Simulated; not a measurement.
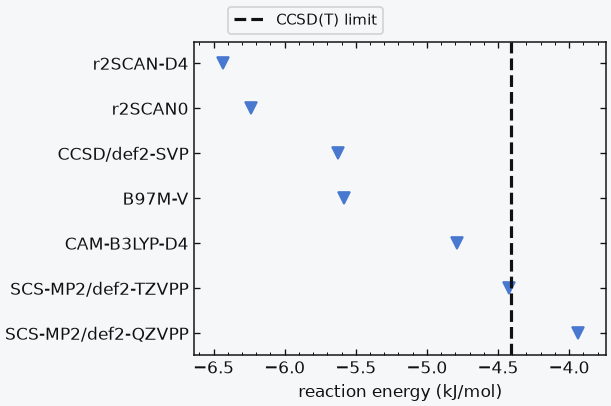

Electronic reaction energy of CH₆BFSi (BC[SiH2]F) + Si₃H₈SO (O[SiH](S)[SiH2][SiH3]) → CH₇BSSi (BC[SiH2]S) + Si₃H₇OF (O[SiH](F)[SiH2][SiH3]) (SMILES in brackets) at several levels (functionals in def2-TZVPP unless a basis is named), isolated molecules at PBE0-D4 triple-zeta geometries, minima by their frequencies, no zero-point or thermal terms. The line is frozen-core CCSD(T) at the basis limit (MP2 extrapolated from triple and quadruple zeta, plus CCSD(T) less MP2 in a smaller set). No dispersion term is added to r2SCAN0. The distance of CCSD/def2-SVP, SCS-MP2/def2-TZVPP and SCS-MP2/def2-QZVPP to the limit includes basis error.

### Which level comes closest to the line (CCSD(T) limit), and which misses most?

Closest SCS-MP2/def2-TZVPP (−4.4 kJ/mol), against −4.4 kJ/mol; farthest r2SCAN-D4 (−6.4 kJ/mol).

### What range do the values span, the line included?

From −6.4 kJ/mol (r2SCAN-D4) to −3.9 kJ/mol (SCS-MP2/def2-QZVPP).

Note: one conformer of each flexible molecule.
